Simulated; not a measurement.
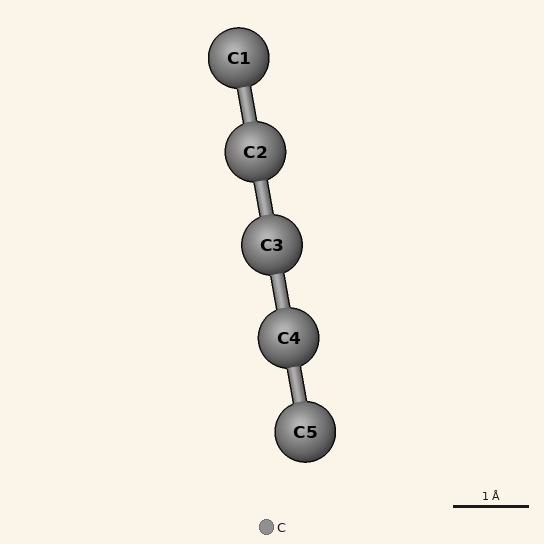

Source: calculation with the program.

Atoms carry their numbers in the input. Geometry: a fixed input geometry, not necessarily a minimum.

List the bonds and their lengths.

```tsv
bond	length (Å)
C1–C2	1.290
C2–C3	1.280
C3–C4	1.280
C4–C5	1.290
```
